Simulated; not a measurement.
**FH4NSi: molecular dynamics**

Aim: follow the molecule's vibrations and see whether its bonds hold. The start is relaxed first. Runs: 250 steps of 0.25 fs at constant energy, with velocities drawn for 300 K; 250 steps of 0.5 fs at constant energy, with velocities drawn for 400 K. SMILES of the start: N[SiH2]F.

Program: an electronic-structure code. Level of theory: RHF/cc-pVDZ. These are calculated values, not measurements.

### Step 1. The starting structure

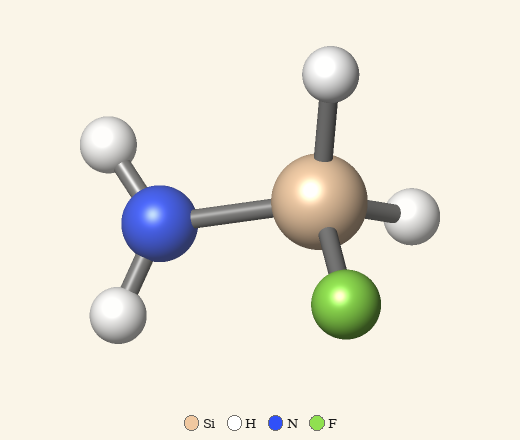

The starting structure, seen from a chosen angle (silicon light orange, hydrogen white, nitrogen blue, fluorine green).

As a file:

```xyz
7

Si    0.0000    0.0000    0.0000
H     0.0000    0.0000    1.4600
N     1.7163    0.0000   -0.6061
H     2.2145   -0.9180   -0.7868
H     2.2175    0.9180   -0.7783
H    -0.6877    1.1914   -0.4862
F    -0.7489   -1.2974   -0.5295
```

### Step 2. Preparing the start

Input file input.yaml:

```yaml
crystal:
  periodic: [false, false, false]
  atoms:
    - { symbol: Si, position_ang: [0.0, 0.0, 0.0] }
    - { symbol: H, position_ang: [0.0, 0.0, 1.46] }
    - { symbol: "N", position_ang: [1.7163, 0.0, -0.6061] }
    - { symbol: H, position_ang: [2.2145, -0.918, -0.7868] }
    - { symbol: H, position_ang: [2.2175, 0.918, -0.7783] }
    - { symbol: H, position_ang: [-0.6877, 1.1914, -0.4862] }
    - { symbol: F, position_ang: [-0.7489, -1.2974, -0.5295] }
basis:
  gaussian: { orbitals: cc-pVDZ }
hamiltonian:
  xc: hf
relax:
  f_tol: 0.02
  max_steps: 40
```

Run with:

```
$ dft run input.yaml --threads 1 --pin off --max-ram 2048MiB --backend cpu --events-out ev --progress --plain --runs-dir out
```

The log of the run, cut to the lines that bear on the results:

```text
Warning: RAYON_NUM_THREADS=1 ignored (pool sized by the plan → 1); use --threads N
[...]
Functional definition: HF
[...]
705 factors; integrals over basis functions are off by at most 3.7e-4 eV
[...]
mean field -12114.97268854 eV, -445.2170344806 hartree, gradient 1.7e-5 eV, S^2 0.000000; 0 other end points of the search recorded, 0 dependent functions left out
[...]
reference -12114.97268854 eV, -445.2170344806 hartree; 17, 17 occupied and 49, 49 virtual orbitals, 705 factors
relax step   1: F+E_penalty+E_count = -12114.97268854 eV  Δ(F+E_penalty+E_count) = +0.000e0 eV  max|allowed force component| = 3.489e0 eV/Å  Δτ_max = 0.0000 Å  (31 SCF iters, accepted)
[...]
relax step   3: F+E_penalty+E_count = -12115.41244185 eV  Δ(F+E_penalty+E_count) = -7.061e-2 eV  max|allowed force component| = 2.619e-1 eV/Å  Δτ_max = 0.0689 Å  (32 SCF iters, accepted)
[...]
relax step   5: F+E_penalty+E_count = -12115.45507554 eV  Δ(F+E_penalty+E_count) = -1.617e-2 eV  max|allowed force component| = 3.664e-1 eV/Å  Δτ_max = 0.2000 Å  (31 SCF iters, accepted)
[...]
relax step   7: F+E_penalty+E_count = -12115.52702761 eV  Δ(F+E_penalty+E_count) = -3.996e-2 eV  max|allowed force component| = 1.336e-1 eV/Å  Δτ_max = 0.1878 Å  (30 SCF iters, accepted)
[...]
relax step   9: F+E_penalty+E_count = -12115.53016173 eV  Δ(F+E_penalty+E_count) = -3.134e-3 eV  max|allowed force component| = 2.368e-1 eV/Å  Δτ_max = 0.0645 Å  (31 SCF iters, accepted)
[...]
relax step  10: F+E_penalty+E_count = -12115.53090296 eV  Δ(F+E_penalty+E_count) = -7.412e-4 eV  max|allowed force component| = 4.995e-2 eV/Å  Δτ_max = 0.0058 Å  (25 SCF iters, accepted)
[...]
relax step  11: F+E_penalty+E_count = -12115.53101970 eV  Δ(F+E_penalty+E_count) = -1.167e-4 eV  max|allowed force component| = 5.787e-3 eV/Å  Δτ_max = 0.0151 Å  (32 SCF iters, accepted)
705 factors; integrals over basis functions are off by at most 3.5e-4 eV
mean field -12115.53101970 eV, -445.2375527720 hartree, gradient 4.4e-5 eV, S^2 0.000000; 1 other end points of the search recorded, 0 dependent functions left out
[...]
reference -12115.53101970 eV, -445.2375527720 hartree; 17, 17 occupied and 49, 49 virtual orbitals, 705 factors
Total energy: -12115.53101970 eV, -445.2375527720 hartree
Atom 0 at     0.075014     0.036738     0.015451 Å, force    -0.005787    -0.001124    -0.001558 eV/Å
Atom 1 at     0.027485    -0.322610     1.445521 Å, force     0.001674     0.001228     0.002511 eV/Å
Atom 2 at     1.711596     0.125766    -0.488444 Å, force     0.003541    -0.004221     0.000745 eV/Å
Atom 3 at     2.349680    -0.604337    -0.231379 Å, force     0.000222     0.000094    -0.000848 eV/Å
Atom 4 at     1.930751     0.474788    -1.402980 Å, force     0.001390     0.003085    -0.000375 eV/Å
Atom 5 at    -0.600110     1.309331    -0.302629 Å, force    -0.001197     0.001677    -0.000234 eV/Å
Atom 6 at    -0.782716    -1.125676    -0.762439 Å, force     0.000157    -0.000739    -0.000242 eV/Å
Dipole moment:     0.390714     0.142328    -0.005379 e Å
```

Wall time 9.3 s (1 thread of Arm Neoverse V2, shared host); peak memory 0.12 GiB.

Step by step:

```tsv
step	energy from step 1 (eV)	largest force component (eV/Å)
1	0.0000	3.4893
2	-0.3691	1.7788
3	-0.4398	0.2619
4	-0.4662	0.4504
5	-0.4824	0.3664
6	-0.5144	0.5870
7	-0.5543	0.1336
8x	-0.4454	2.7206
9	-0.5575	0.2368
10	-0.5582	0.0500
11	-0.5583	0.0058
```

Step 1 is the start. 1 step was tried and not accepted (8; marked x where the table lists them).

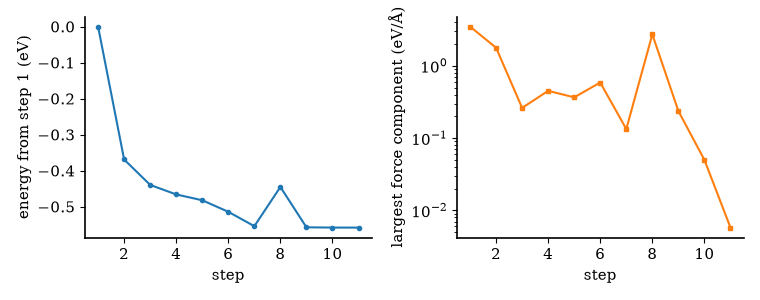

How energy and force went from step to step.

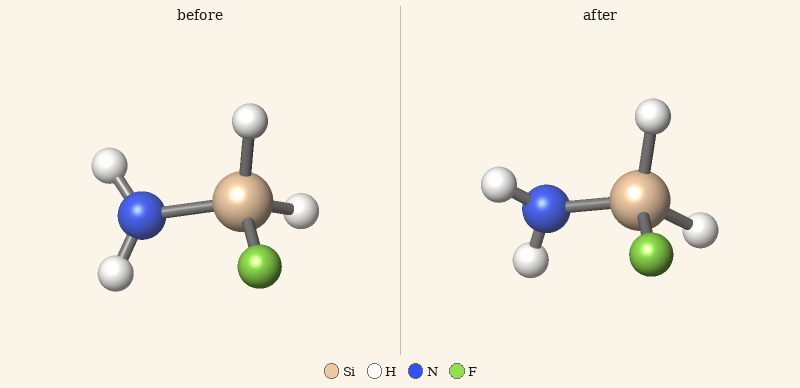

The structure before (left) and after (right), drawn at the same scale.

After: Bond lengths: Si1–H2 1.475 Å, Si1–N3 1.715 Å, N3–H4 1.003 Å, N3–H5 1.003 Å, Si1–H6 1.475 Å, Si1–F7 1.641 Å. Angles: H2–Si1–N3 109.2°, H2–Si1–H6 113.9°, H2–Si1–F7 105.7°, N3–Si1–H6 109.2°, N3–Si1–F7 113.4°, H6–Si1–F7 105.6°, Si1–N3–H4 119.6°, Si1–N3–H5 119.6°, H4–N3–H5 110.4°.

### Step 3. Run 1

250 steps of 0.25 fs at constant energy, with velocities drawn for 300 K, from the relaxed start.

Input file input.yaml:

```yaml
crystal:
  periodic: [false, false, false]
  atoms:
    - { symbol: Si, position_ang: [0.075014, 0.036738, 0.015451] }
    - { symbol: H, position_ang: [0.027485, -0.32261, 1.445521] }
    - { symbol: "N", position_ang: [1.711596, 0.125766, -0.488444] }
    - { symbol: H, position_ang: [2.34968, -0.604337, -0.231379] }
    - { symbol: H, position_ang: [1.930751, 0.474788, -1.40298] }
    - { symbol: H, position_ang: [-0.60011, 1.309331, -0.302629] }
    - { symbol: F, position_ang: [-0.782716, -1.125676, -0.762439] }
basis:
  gaussian: { orbitals: cc-pVDZ }
hamiltonian:
  xc: hf
md:
  timestep: 0.25
  n_steps: 250
  ensemble: nve
  temperature: 300.0
  initial_velocities: maxwell_boltzmann
  seed: 35423
```

Run with:

```
$ dft run input.yaml --threads 1 --pin off --max-ram 2048MiB --backend cpu --events-out ev --progress --plain --runs-dir out
```

The log of the run, cut to the lines that bear on the results:

```text
Warning: RAYON_NUM_THREADS=1 ignored (pool sized by the plan → 1); use --threads N
[...]
Functional definition: HF
[...]
703 factors; integrals over basis functions are off by at most 3.5e-4 eV
[...]
mean field -12115.53101790 eV, -445.2375527060 hartree, gradient 1.4e-5 eV, S^2 0.000000; 0 other end points of the search recorded, 0 dependent functions left out
[...]
reference -12115.53101790 eV, -445.2375527060 hartree; 17, 17 occupied and 49, 49 virtual orbitals, 703 factors
md step     0: t =     0.00 fs  T =   300.0 K  F+E_penalty+E_count = -12115.53101790 eV  E_kin = 0.193890 eV  conserved = -12115.33712790 eV  (35 SCF iters)
[...]
md step    19: t =     4.75 fs  T =   209.7 K  F+E_penalty+E_count = -12115.47263871 eV  E_kin = 0.135543 eV  conserved = -12115.33709616 eV  (25 SCF iters)
[...]
md step    38: t =     9.50 fs  T =   114.0 K  F+E_penalty+E_count = -12115.41072455 eV  E_kin = 0.073653 eV  conserved = -12115.33707144 eV  (25 SCF iters)
[...]
md step    57: t =    14.25 fs  T =   153.0 K  F+E_penalty+E_count = -12115.43598689 eV  E_kin = 0.098905 eV  conserved = -12115.33708205 eV  (25 SCF iters)
[...]
md step    74: t =    18.50 fs  T =   187.5 K  F+E_penalty+E_count = -12115.45830607 eV  E_kin = 0.121203 eV  conserved = -12115.33710297 eV  (25 SCF iters)
md step    75: t =    18.75 fs  T =   184.9 K  F+E_penalty+E_count = -12115.45656686 eV  E_kin = 0.119471 eV  conserved = -12115.33709584 eV  (25 SCF iters)
```

### Step 4. The output, continued: dynamics from the start

Output, continued, cut to the lines that bear on the results:

```text
md step    76: t =    19.00 fs  T =   181.9 K  F+E_penalty+E_count = -12115.45462017 eV  E_kin = 0.117531 eV  conserved = -12115.33708940 eV  (25 SCF iters)
[...]
md step   100: t =    25.00 fs  T =    65.6 K  F+E_penalty+E_count = -12115.37945031 eV  E_kin = 0.042386 eV  conserved = -12115.33706458 eV  (24 SCF iters)
[...]
md step   124: t =    31.00 fs  T =    74.4 K  F+E_penalty+E_count = -12115.38515062 eV  E_kin = 0.048059 eV  conserved = -12115.33709161 eV  (25 SCF iters)
[...]
md step   148: t =    37.00 fs  T =   147.5 K  F+E_penalty+E_count = -12115.43243738 eV  E_kin = 0.095361 eV  conserved = -12115.33707633 eV  (25 SCF iters)
[...]
md step   171: t =    42.75 fs  T =   112.3 K  F+E_penalty+E_count = -12115.40966669 eV  E_kin = 0.072585 eV  conserved = -12115.33708203 eV  (24 SCF iters)
md step   172: t =    43.00 fs  T =   110.3 K  F+E_penalty+E_count = -12115.40840544 eV  E_kin = 0.071318 eV  conserved = -12115.33708714 eV  (25 SCF iters)
```

### Step 5. The output, continued: dynamics from the start

The log, continued, cut to the lines that bear on the results:

```text
md step   173: t =    43.25 fs  T =   108.3 K  F+E_penalty+E_count = -12115.40708846 eV  E_kin = 0.069997 eV  conserved = -12115.33709164 eV  (25 SCF iters)
[...]
md step   192: t =    48.00 fs  T =    92.1 K  F+E_penalty+E_count = -12115.39662569 eV  E_kin = 0.059530 eV  conserved = -12115.33709545 eV  (25 SCF iters)
[...]
md step   211: t =    52.75 fs  T =   139.1 K  F+E_penalty+E_count = -12115.42701449 eV  E_kin = 0.089913 eV  conserved = -12115.33710196 eV  (25 SCF iters)
[...]
md step   230: t =    57.50 fs  T =   179.2 K  F+E_penalty+E_count = -12115.45292765 eV  E_kin = 0.115819 eV  conserved = -12115.33710827 eV  (25 SCF iters)
[...]
md step   249: t =    62.25 fs  T =   165.7 K  F+E_penalty+E_count = -12115.44418215 eV  E_kin = 0.107086 eV  conserved = -12115.33709603 eV  (25 SCF iters)
[...]
md step   250: t =    62.50 fs  T =   163.5 K  F+E_penalty+E_count = -12115.44277168 eV  E_kin = 0.105682 eV  conserved = -12115.33709011 eV  (35 SCF iters)
Total energy: -12115.44277168 eV, -445.2343097172 hartree
Atom 0 at     0.074270     0.030083     0.025534 Å, force     0.343701    -0.244300    -0.316323 eV/Å
Atom 1 at     0.069639    -0.293073     1.462763 Å, force    -0.008180    -0.115195     0.039893 eV/Å
Atom 2 at     1.745030     0.148841    -0.495468 Å, force    -1.069092    -0.033261    -0.074915 eV/Å
Atom 3 at     2.474411    -0.390181    -0.073362 Å, force    -0.125069    -0.194854     0.311633 eV/Å
Atom 4 at     1.891090     0.136794    -1.485996 Å, force     0.066242     0.193350    -0.242258 eV/Å
Atom 5 at    -0.687610     1.266778    -0.247735 Å, force     0.192910     0.004080    -0.097039 eV/Å
Atom 6 at    -0.808373    -1.125589    -0.779972 Å, force     0.599488     0.390180     0.379008 eV/Å
Dipole moment:     0.399483     0.082683     0.043298 e Å
```

Wall time 2.3 min (1 thread of Arm Neoverse V2, shared host); peak memory 0.1 GiB.

### Step 6. The trajectory

The trajectory, every 10 steps (energies from step 0):

```tsv
time (fs)	T (K)	potential energy change (meV/atom)	total energy change (meV/atom)
0.0	300	0.0	0.00
2.5	264	3.3	0.01
5.0	202	9.1	0.01
7.5	138	15.0	0.01
10.0	110	17.6	0.01
12.5	130	15.7	0.01
15.0	162	12.8	0.01
17.5	192	10.0	0.00
20.0	169	12.1	0.01
22.5	121	16.6	0.01
25.0	66	21.7	0.01
27.5	46	23.5	0.01
30.0	62	22.0	0.01
32.5	90	19.4	0.01
35.0	137	15.1	0.00
37.5	149	13.9	0.01
40.0	146	14.2	0.00
42.5	114	17.2	0.01
45.0	88	19.6	0.01
47.5	88	19.6	0.01
50.0	102	18.3	0.01
52.5	136	15.2	0.00
55.0	158	13.1	0.01
57.5	179	11.2	0.00
60.0	170	12.0	0.01
62.5	164	12.6	0.01
```

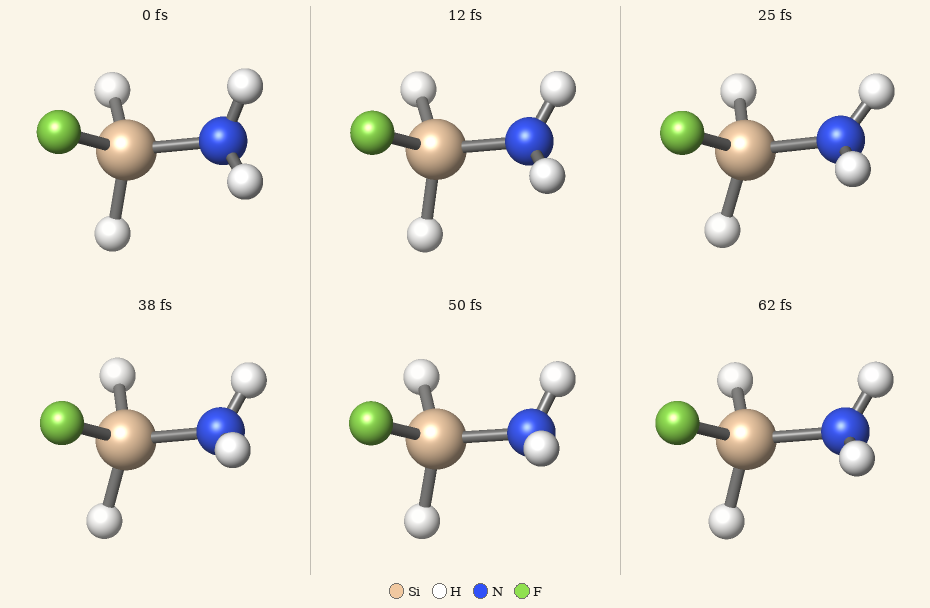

Six frames of the run, seen from a chosen angle. Sticks join atoms within a bonding distance in each frame.

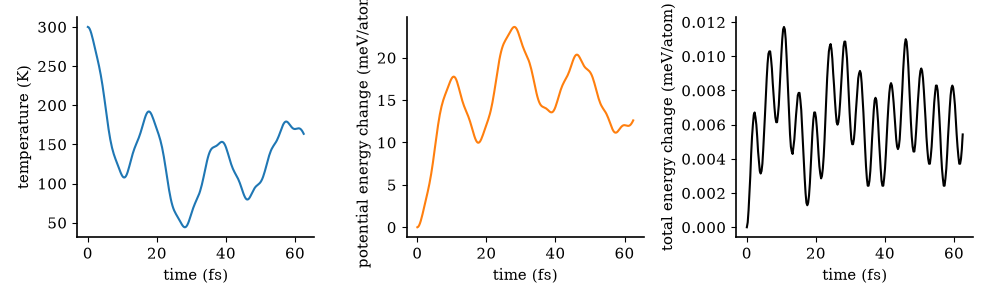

Traces against time; each panel has its own scale.

### Step 7. Frames from the trajectory

Positions (Å) and forces (eV/Å):

```xyz
7
time_fs=7.8 T=134 dE=0.1071
Si    0.076    0.033    0.032   -0.691    0.660    0.026
H    -0.038   -0.371    1.450    0.197    0.257   -0.011
N     1.659    0.107   -0.513    1.725   -0.230    0.042
H     2.346   -0.509   -0.110   -0.063    0.127   -0.232
H     1.900    0.342   -1.464   -0.169   -0.011    0.317
H    -0.537    1.316   -0.373   -0.263   -0.033    0.300
F    -0.744   -1.103   -0.768   -0.735   -0.771   -0.441
7
time_fs=15.5 T=168 dE=0.0851
Si    0.066    0.042    0.047   -0.134    0.442   -0.265
H    -0.007   -0.304    1.473    0.109    0.005    0.139
N     1.659    0.084   -0.528    0.975    0.123   -0.009
H     2.395   -0.423   -0.063   -0.194    0.133   -0.391
H     1.834    0.238   -1.514    0.062   -0.131    0.575
H    -0.607    1.311   -0.298   -0.131   -0.019    0.121
F    -0.726   -1.101   -0.785   -0.687   -0.553   -0.170
7
time_fs=23.5 T=92 dE=0.1343
Si    0.053    0.059    0.059    0.636   -0.597   -0.194
H     0.090   -0.223    1.521   -0.070   -0.203   -0.266
N     1.683    0.069   -0.533   -0.044    0.368   -0.455
H     2.480   -0.371   -0.098   -0.536    0.094    0.089
H     1.828    0.118   -1.536   -0.084    0.016    0.532
H    -0.742    1.287   -0.158    0.195   -0.018   -0.234
F    -0.727   -1.115   -0.806   -0.097    0.340    0.529
7
time_fs=31.2 T=77 dE=0.1443
Si    0.054    0.065    0.064    0.674   -1.015   -0.925
H     0.147   -0.258    1.493   -0.156   -0.181    0.169
N     1.691    0.075   -0.539   -0.674    0.424    0.014
H     2.441   -0.355   -0.025   -0.267    0.045   -0.108
H     1.837    0.021   -1.535    0.084    0.009    0.308
H    -0.780    1.264   -0.137    0.202    0.098   -0.181
F    -0.733   -1.119   -0.812    0.138    0.620    0.724
7
time_fs=39.0 T=153 dE=0.0949
Si    0.066    0.051    0.053   -0.204   -0.453   -0.372
H     0.121   -0.368    1.481   -0.087    0.211   -0.184
N     1.670    0.100   -0.539    0.264    0.184    0.403
H     2.335   -0.358    0.052    0.253   -0.074   -0.055
H     1.889   -0.065   -1.501   -0.080    0.074   -0.135
H    -0.706    1.282   -0.205    0.043    0.011    0.124
F    -0.735   -1.107   -0.798   -0.190    0.047    0.219
7
time_fs=47.0 T=83 dE=0.1402
Si    0.075    0.028    0.033   -0.568    0.870    0.334
H     0.049   -0.393    1.440    0.099    0.118    0.230
N     1.666    0.129   -0.526    0.975   -0.128    0.286
H     2.307   -0.364    0.059    0.424   -0.132    0.150
H     1.887   -0.095   -1.470   -0.051    0.120   -0.506
H    -0.613    1.310   -0.221   -0.200   -0.072    0.088
F    -0.745   -1.094   -0.777   -0.679   -0.777   -0.582
7
time_fs=54.8 T=155 dE=0.0936
Si    0.074    0.022    0.022    0.166    0.818    0.948
H     0.028   -0.340    1.462    0.124   -0.006   -0.129
N     1.707    0.144   -0.508   -0.525   -0.001    0.231
H     2.386   -0.360    0.017    0.311   -0.266    0.091
H     1.831   -0.018   -1.482    0.349    0.042   -0.513
H    -0.623    1.304   -0.196   -0.120   -0.049   -0.165
F    -0.773   -1.103   -0.773   -0.304   -0.537   -0.462
7
time_fs=62.5 T=164 dE=0.0882
Si    0.074    0.030    0.025    0.344   -0.244   -0.316
H     0.070   -0.293    1.463   -0.008   -0.115    0.040
N     1.745    0.149   -0.495   -1.069   -0.033   -0.075
H     2.474   -0.390   -0.073   -0.125   -0.195    0.312
H     1.891    0.137   -1.486    0.066    0.193   -0.242
H    -0.688    1.267   -0.248    0.193    0.004   -0.097
F    -0.808   -1.126   -0.780    0.600    0.390    0.379
```

On run 1: The temperature starts at 300 K and averages 131 K in the second half, where it ranges from 77 to 179 K; a mean near half the start is what vibrations about a minimum give, since they share energy equally between motion and strain. The total energy strays from its start by at most 0.01 meV/atom, under 0.1 % of the mean kinetic energy, which is good for a step of 0.25 fs. The bonding pattern survives the run.

### Step 8. Run 2

250 steps of 0.5 fs at constant energy, with velocities drawn for 400 K, starting from the last frame of an earlier run, with new velocities. H is given a mass of 2.014 u.

Input file input.yaml:

```yaml
crystal:
  periodic: [false, false, false]
  atoms:
    - { symbol: Si, position_ang: [0.07427, 0.030083, 0.025534] }
    - { symbol: H, position_ang: [0.069639, -0.293073, 1.462763] }
    - { symbol: "N", position_ang: [1.74503, 0.148841, -0.495468] }
    - { symbol: H, position_ang: [2.474411, -0.390181, -0.073362] }
    - { symbol: H, position_ang: [1.89109, 0.136794, -1.485996] }
    - { symbol: H, position_ang: [-0.68761, 1.266778, -0.247735] }
    - { symbol: F, position_ang: [-0.808373, -1.125589, -0.779972] }
basis:
  gaussian: { orbitals: cc-pVDZ }
hamiltonian:
  xc: hf
md:
  timestep: 0.5
  n_steps: 250
  ensemble: nve
  temperature: 400.0
  initial_velocities: maxwell_boltzmann
  seed: 522501
  masses: [{ species: H, mass: 2.014 }]
```

Run with:

```
$ dft run input.yaml --threads 1 --pin off --max-ram 2048MiB --backend cpu --events-out ev --progress --plain --runs-dir out
```

The log of the run, cut to the lines that bear on the results:

```text
Warning: RAYON_NUM_THREADS=1 ignored (pool sized by the plan → 1); use --threads N
[...]
Functional definition: HF
[...]
703 factors; integrals over basis functions are off by at most 3.6e-4 eV
[...]
mean field -12115.44277100 eV, -445.2343096922 hartree, gradient 1.6e-5 eV, S^2 0.000000; 0 other end points of the search recorded, 0 dependent functions left out
[...]
reference -12115.44277100 eV, -445.2343096922 hartree; 17, 17 occupied and 49, 49 virtual orbitals, 703 factors
md step     0: t =     0.00 fs  T =   400.0 K  F+E_penalty+E_count = -12115.44277100 eV  E_kin = 0.258520 eV  conserved = -12115.18425100 eV  (34 SCF iters)
[...]
md step    19: t =     9.50 fs  T =   218.5 K  F+E_penalty+E_count = -12115.32525295 eV  E_kin = 0.141241 eV  conserved = -12115.18401229 eV  (24 SCF iters)
[...]
md step    38: t =    19.00 fs  T =   344.2 K  F+E_penalty+E_count = -12115.40658082 eV  E_kin = 0.222480 eV  conserved = -12115.18410032 eV  (25 SCF iters)
[...]
md step    57: t =    28.50 fs  T =   213.3 K  F+E_penalty+E_count = -12115.32183081 eV  E_kin = 0.137842 eV  conserved = -12115.18398900 eV  (23 SCF iters)
[...]
md step    74: t =    37.00 fs  T =   320.6 K  F+E_penalty+E_count = -12115.39122550 eV  E_kin = 0.207181 eV  conserved = -12115.18404494 eV  (26 SCF iters)
md step    75: t =    37.50 fs  T =   344.5 K  F+E_penalty+E_count = -12115.40676485 eV  E_kin = 0.222647 eV  conserved = -12115.18411748 eV  (25 SCF iters)
```

### Step 9. The log goes on: dynamics from the last frame of an earlier run

The log, continued, cut to the lines that bear on the results:

```text
md step    76: t =    38.00 fs  T =   365.1 K  F+E_penalty+E_count = -12115.42016314 eV  E_kin = 0.235984 eV  conserved = -12115.18417865 eV  (24 SCF iters)
[...]
md step   100: t =    50.00 fs  T =   369.6 K  F+E_penalty+E_count = -12115.42305770 eV  E_kin = 0.238887 eV  conserved = -12115.18417076 eV  (25 SCF iters)
[...]
md step   124: t =    62.00 fs  T =   224.5 K  F+E_penalty+E_count = -12115.32903492 eV  E_kin = 0.145088 eV  conserved = -12115.18394718 eV  (24 SCF iters)
[...]
md step   148: t =    74.00 fs  T =   251.5 K  F+E_penalty+E_count = -12115.34641727 eV  E_kin = 0.162526 eV  conserved = -12115.18389126 eV  (25 SCF iters)
[...]
md step   171: t =    85.50 fs  T =   246.3 K  F+E_penalty+E_count = -12115.34302994 eV  E_kin = 0.159152 eV  conserved = -12115.18387807 eV  (26 SCF iters)
md step   172: t =    86.00 fs  T =   275.7 K  F+E_penalty+E_count = -12115.36213697 eV  E_kin = 0.178193 eV  conserved = -12115.18394350 eV  (26 SCF iters)
```

[end of part 1 of 2]
